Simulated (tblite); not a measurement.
Ge4H9F: geometry relaxation

The run: geometry relaxation of Ge4H9F. Method and program: GFN2-xTB geometry optimisation, gas phase (tblite 0.8.0).

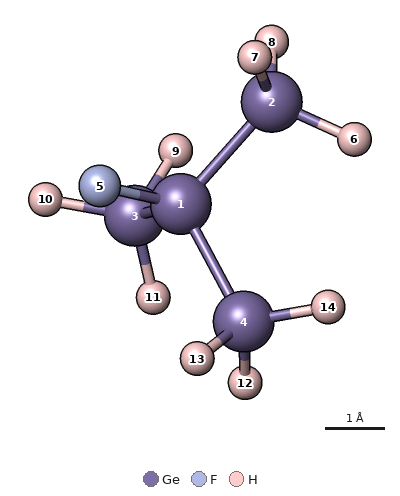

Figure 1. The structure as given in the input (ball-and-stick view, seen at a tilt; atoms are numbered from 1 in the order of the input). Sticks mark near contacts.

The input:
```
{"job": {"kind": "relax", "xc": "GFN2-xTB", "basis": "xTB"}, "charge": 0, "multiplicity": 1}
Ge     0.280144     0.090517    -0.582426
Ge    -0.045367     2.189755     0.433995
Ge     1.771305    -1.271173     0.686812
Ge    -1.816232    -0.997014    -0.703181
F      0.962225     0.317333    -2.207895
H     -1.477669     2.193867     1.065728
H     -0.048691     3.284304    -0.682263
H      1.016638     2.573254     1.502831
H      2.212805    -0.425821     1.913591
H      3.008500    -1.542036    -0.217619
H      1.096924    -2.597345     1.153792
H     -1.836635    -2.356774     0.090224
H     -2.102268    -1.318213    -2.201776
H     -2.984779    -0.069093    -0.231400
```

The first line tells a small driver script what to run in tblite; the rest is the geometry in Å.

Command:
```bash
OMP_NUM_THREADS=1 python <driver script> task.json out
```

What the program printed:
```
step      E/eV     max force
  0    -464.58128    1.042
  1    -464.67842    0.725
  2    -464.84428    0.674
  3    -464.86986    0.437
  4    -464.91742    0.377
  5    -464.94187    0.501
  6    -464.96866    0.496
  7    -464.99033    0.374
  8    -465.00342    0.290
  9    -465.01759    0.369
 10    -465.03709    0.373
 11    -465.05302    0.252
 12    -465.06004    0.130
 13    -465.06245    0.112
 14    -465.06405    0.117
 15    -465.06602    0.112
 16    -465.06818    0.136
 17    -465.06985    0.104
 18    -465.07068    0.063
 19    -465.07103    0.042
 20    -465.07124    0.057
 21    -465.07151    0.075
 22    -465.07198    0.091
 23    -465.07286    0.112
 24    -465.07440    0.144
 25    -465.07659    0.177
 26    -465.07888    0.179
 27    -465.08068    0.140
 28    -465.08189    0.088
 29    -465.08269    0.076
 30    -465.08318    0.054
 31    -465.08351    0.051
 32    -465.08388    0.058
 33    -465.08443    0.063
 34    -465.08512    0.089
 35    -465.08570    0.076
 36    -465.08600    0.039
 37    -465.08615    0.025
 38    -465.08627    0.030
 39    -465.08646    0.049
 40    -465.08672    0.062
 41    -465.08699    0.051
 42    -465.08715    0.024
 43    -465.08721    0.016
 44    -465.08723    0.014
 45    -465.08725    0.012
 46    -465.08727    0.014
 47    -465.08731    0.014
 48    -465.08734    0.012
 49    -465.08735    0.012
 50    -465.08737    0.010
 51    -465.08738    0.008
 52    -465.08739    0.008
```

Trajectory as extended XYZ (Å, eV, eV/Å), 7 of the 27 frames kept, from step=0 to step=52:
```
14
Properties=species:S:1:pos:R:3:forces:R:3 step=0 energy=-464.58128
Ge    0.2801    0.0905   -0.5824    0.0130  -0.3620   0.6770
Ge   -0.0454    2.1898    0.4340   -0.1730   1.0150  -0.1610
Ge    1.7713   -1.2712    0.6868    0.4940  -0.0850  -0.2050
Ge   -1.8162   -0.9970   -0.7032   -0.7390  -0.3740  -0.6300
F     0.9622    0.3173   -2.2079    0.1050   0.0490  -0.3870
H    -1.4777    2.1939    1.0657    0.6670   0.1380  -0.1240
H    -0.0487    3.2843   -0.6823   -0.0210  -0.2680   0.6880
H     1.0166    2.5733    1.5028   -0.5150  -0.0310  -0.3270
H     2.2128   -0.4258    1.9136   -0.0340  -0.5290  -0.3100
H     3.0085   -1.5420   -0.2176   -0.3530  -0.1330   0.6650
H     1.0969   -2.5973    1.1538    0.4670   0.5070  -0.0810
H    -1.8366   -2.3568    0.0902   -0.1560   0.6650  -0.3550
H    -2.1023   -1.3182   -2.2018   -0.1390  -0.0370   0.6690
H    -2.9848   -0.0691   -0.2314    0.3850  -0.5560  -0.1190
14
Properties=species:S:1:pos:R:3:forces:R:3 step=8 energy=-465.00342
Ge    0.2509    0.0752   -0.5317    0.0080   0.0050   0.0220
Ge   -0.0458    2.2491    0.3803   -0.0640   0.2010   0.1860
Ge    1.8248   -1.2550    0.6457    0.1570  -0.1450   0.1960
Ge   -1.8462   -1.0097   -0.7993   -0.2270  -0.1340   0.0590
F     0.9348    0.3051   -2.1802    0.0610   0.0220  -0.1960
H    -1.3745    2.2734    1.0781   -0.0860   0.0560   0.0000
H    -0.0593    3.3693   -0.5943    0.0000   0.1840  -0.0800
H     0.9176    2.6132    1.4676    0.1020   0.0370   0.0180
H     2.2544   -0.5541    1.8976    0.1000   0.0530   0.0690
H     3.0562   -1.6323   -0.0931    0.1770  -0.0610  -0.0460
H     1.2206   -2.5268    1.1545   -0.0380  -0.1130  -0.0100
H    -1.9126   -2.2600    0.0250    0.0180  -0.1160  -0.0040
H    -2.2154   -1.3878   -2.1853   -0.1200  -0.0720  -0.1760
H    -2.9687   -0.1880   -0.2445   -0.0890   0.0830  -0.0370
14
Properties=species:S:1:pos:R:3:forces:R:3 step=18 energy=-465.07068
Ge    0.2460    0.0720   -0.5222    0.0220   0.0190  -0.0140
Ge   -0.0579    2.3141    0.3872   -0.0130   0.0190   0.0470
Ge    1.8879   -1.2840    0.6698   -0.0100  -0.0020   0.0160
Ge   -1.8959   -1.0450   -0.8317   -0.0280  -0.0280   0.0330
F     0.9290    0.3043   -2.2018   -0.0220  -0.0060   0.0590
H    -1.3950    2.3641    1.0890    0.0290   0.0240  -0.0080
H    -0.0645    3.4763   -0.5610    0.0120  -0.0060  -0.0220
H     0.9380    2.6689    1.4641   -0.0140  -0.0110  -0.0260
H     2.3419   -0.5888    1.9284    0.0040  -0.0060   0.0010
H     3.1424   -1.6893   -0.0433    0.0060   0.0090  -0.0340
H     1.2641   -2.5675    1.1564    0.0100   0.0000   0.0040
H    -1.9532   -2.3098   -0.0118   -0.0160  -0.0020  -0.0110
H    -2.3221   -1.4409   -2.2118    0.0190  -0.0020  -0.0440
H    -3.0237   -0.2027   -0.2910    0.0020  -0.0080  -0.0010
14
Properties=species:S:1:pos:R:3:forces:R:3 step=26 energy=-465.07888
Ge    0.2116    0.0774   -0.4520    0.0050  -0.1770  -0.0320
Ge   -0.0677    2.3342    0.3981   -0.0140   0.0400   0.0040
Ge    1.8936   -1.2876    0.6797   -0.0230   0.0580  -0.0310
Ge   -1.9085   -1.0813   -0.8255   -0.0350   0.0040  -0.0300
F     0.9032    0.3051   -2.1233   -0.0120   0.0130  -0.0040
H    -1.3895    2.4717    1.1016   -0.0360   0.0000   0.0360
H    -0.0307    3.4568   -0.5893    0.0160   0.0250  -0.0720
H     0.9562    2.6797    1.4395    0.0450   0.0200   0.0680
H     2.3852   -0.6148    1.9321    0.0340   0.0150   0.0430
H     3.1233   -1.6518   -0.0989   -0.0230   0.0000  -0.0020
H     1.3033   -2.5839    1.1661    0.0050  -0.0340  -0.0020
H    -2.0189   -2.3718   -0.0433    0.0070   0.0720  -0.0380
H    -2.2738   -1.4317   -2.2431    0.0360   0.0130   0.0600
H    -3.0506   -0.2307   -0.3214   -0.0050  -0.0490  -0.0010
14
Properties=species:S:1:pos:R:3:forces:R:3 step=34 energy=-465.08512
Ge    0.1814    0.0597   -0.4079    0.0200  -0.0220   0.0650
Ge   -0.0708    2.3460    0.4094   -0.0040   0.0250  -0.0120
Ge    1.8964   -1.2853    0.6982   -0.0320   0.0520  -0.0650
Ge   -1.9257   -1.0957   -0.8256   -0.0040   0.0120  -0.0390
F     0.8752    0.3044   -2.0722   -0.0010  -0.0040  -0.0400
H    -1.3854    2.5536    1.1195    0.0130  -0.0110  -0.0060
H     0.0012    3.4305   -0.6273    0.0030  -0.0300   0.0100
H     0.9716    2.6979    1.4380    0.0040   0.0110   0.0160
H     2.4304   -0.6288    1.9421    0.0140   0.0050   0.0280
H     3.0928   -1.6205   -0.1400    0.0120  -0.0010  -0.0010
H     1.3423   -2.6024    1.1666   -0.0060  -0.0410   0.0280
H    -2.0599   -2.3960   -0.0779    0.0230  -0.0080   0.0150
H    -2.2248   -1.4227   -2.2587    0.0000   0.0060   0.0000
H    -3.0878   -0.2691   -0.3439   -0.0410   0.0040   0.0010
14
Properties=species:S:1:pos:R:3:forces:R:3 step=44 energy=-465.08723
Ge    0.1690    0.0581   -0.3863   -0.0010  -0.0040   0.0060
Ge   -0.0620    2.3498    0.4194    0.0020   0.0010   0.0010
Ge    1.8950   -1.2851    0.6995   -0.0040  -0.0010  -0.0020
Ge   -1.9391   -1.0895   -0.8300    0.0010   0.0000   0.0020
F     0.8535    0.2953   -2.0604   -0.0020   0.0020   0.0010
H    -1.3787    2.5715    1.1196    0.0040  -0.0030  -0.0040
H     0.0165    3.4067   -0.6417    0.0040   0.0070   0.0040
H     0.9767    2.7167    1.4476   -0.0020   0.0030  -0.0020
H     2.4453   -0.6362    1.9432   -0.0050   0.0140   0.0000
H     3.0860   -1.6063   -0.1527    0.0030  -0.0050  -0.0040
H     1.3616   -2.6106    1.1778   -0.0010  -0.0100  -0.0010
H    -2.0491   -2.3964   -0.0866   -0.0010   0.0020  -0.0030
H    -2.2111   -1.4136   -2.2688    0.0020  -0.0010   0.0010
H    -3.1268   -0.2888   -0.3603   -0.0010  -0.0050   0.0010
14
Properties=species:S:1:pos:R:3:forces:R:3 step=52 energy=-465.08739
Ge    0.1681    0.0570   -0.3825   -0.0050   0.0020  -0.0050
Ge   -0.0588    2.3506    0.4196   -0.0020   0.0040  -0.0010
Ge    1.8942   -1.2880    0.6989   -0.0020   0.0030  -0.0040
Ge   -1.9401   -1.0889   -0.8294    0.0000  -0.0020  -0.0030
F     0.8496    0.2950   -2.0575    0.0020   0.0000  -0.0030
H    -1.3772    2.5708    1.1169    0.0020   0.0010  -0.0010
H     0.0210    3.4095   -0.6397    0.0020   0.0000   0.0010
H     0.9773    2.7211    1.4485    0.0020  -0.0010   0.0050
H     2.4409   -0.6297    1.9396   -0.0010   0.0000   0.0010
H     3.0854   -1.6075   -0.1542    0.0000  -0.0010   0.0010
H     1.3643   -2.6147    1.1787    0.0010  -0.0020   0.0030
H    -2.0476   -2.3969   -0.0882   -0.0010  -0.0030   0.0000
H    -2.2085   -1.4130   -2.2691    0.0030   0.0010   0.0040
H    -3.1317   -0.2939   -0.3612   -0.0010  -0.0010   0.0020
```

Summary:

| quantity | value |
| --- | --- |
| outcome | converged |
| total energy | −465.0874 eV |
| hardware | 1 CPU thread, shared host |
| wall time | 1.2 s |
| peak memory | 0.18 GiB |

Hardware used: one thread of Arm Neoverse V1. The machine was shared with other jobs.
